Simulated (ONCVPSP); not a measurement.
ONCVPSP 4.0.1 input (lines: element, Z, core and valence counts, functional; n l f; lmax; l rc ep ncon nbas qcut; lloc lpopt rc5 dvloc0; l nproj debl; icmod fcfact rcfact), LDA (Perdew-Zunger), scalar-relativistic:

```
  Tc 43.00    6    4        3      upf
    1    0    2.00
    2    0    2.00
    2    1    6.00
    3    0    2.00
    3    1    6.00
    3    2   10.00
    4    0    2.00
    4    1    6.00
    4    2    5.00
    5    0    1.00
    2
    0    1.40    0.00    3    7    8.70
    1    1.25    0.00    3    6    7.20
    2    2.30    0.00    4    9    8.00
    4    3    1.15    0.00
    0    2    3.00
    1    2    0.25
    2    2    2.10
    0    0.00    0.00
```

In the p channel the program set the typed energies aside and used -1.949, 0.250 Ha.

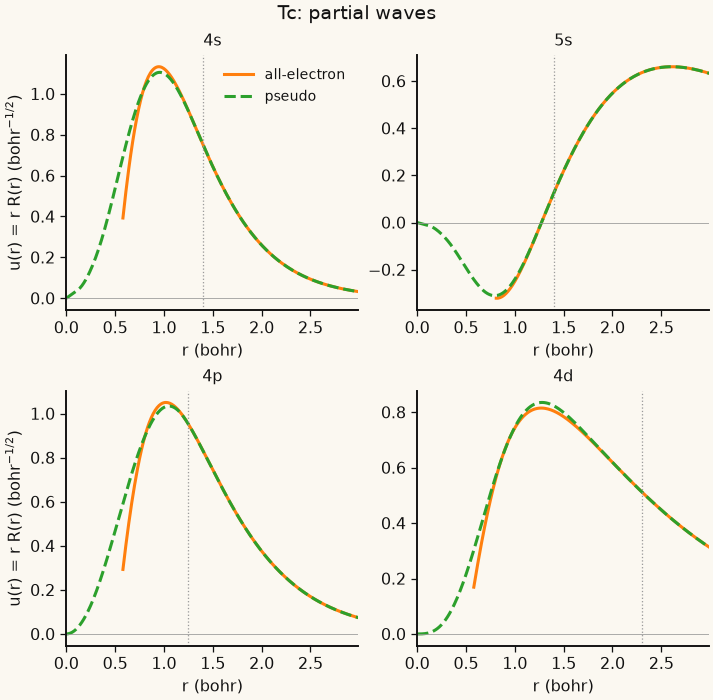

All-electron valence functions (solid) with their pseudo partners (dashed). Dotted lines mark the matching radii. The all-electron curves start outside the innermost oscillations, which aren't drawn.

Pseudo-waves: 4s has no node; 5s has a node at about 1.3 bohr; 4p has no node; 4d has no node. A node in 5s is expected, since a lower shell of the same l is also in the valence and the two must stay orthogonal.

- Cutoffs needed: 27 Ha and 72 Ha (the cutoffs at which the residual kinetic energy of the hardest occupied pseudo-wave falls to 1 and 0.1 mHa per electron)
- Ghost test: no bound ghost flagged; no localised positive-energy state flagged (flags above 300 eV left out)
- Largest excitation error: +12 meV (all-electron minus pseudo) for 4s2 4p6 4d4 5s2, out of 4 test configurations

Time and hardware: the ONCVPSP run behind this took 3.9 s (wall time) on one thread (processor not recorded).
